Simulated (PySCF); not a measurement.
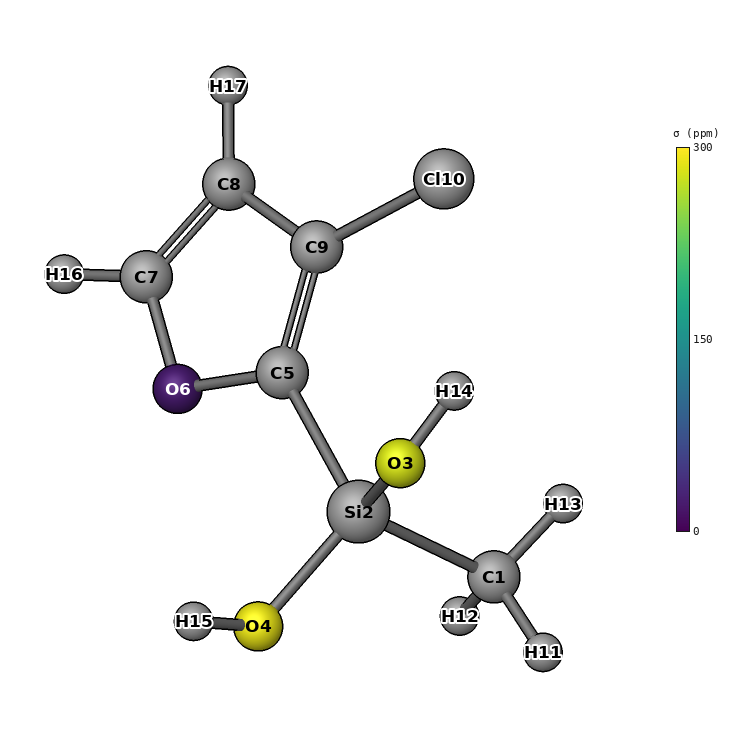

Atoms are coloured by their isotropic NMR shieldings (O only, the others grey). Computed geometry: GFN2-xTB optimisation. No frequency run is at hand to confirm it as a minimum. Level of theory: GIAO PBE0/pcSseg-1 NMR shielding, non-relativistic, gas phase (PySCF 2.14.0).

Give the isotropic NMR shieldings of the O atoms atom by atom.

| atom | σ (ppm) |
| --- | --- |
| O3 | 280.5 |
| O4 | 290.0 |
| O6 | 22.8 |

The geometry is semi-empirical. Around Si such bond lengths and angles can be off by a tenth of an ångström or more and by several degrees, and values that hang on the shape move with them.

Timing: the PBE0/pcSseg-1 NMR shielding run behind this (17 atoms in its input) took 80 s of wall time on one thread of Arm Neoverse N1, with a peak memory of 0.9 GiB. The host was shared with other jobs, which can slow a run.
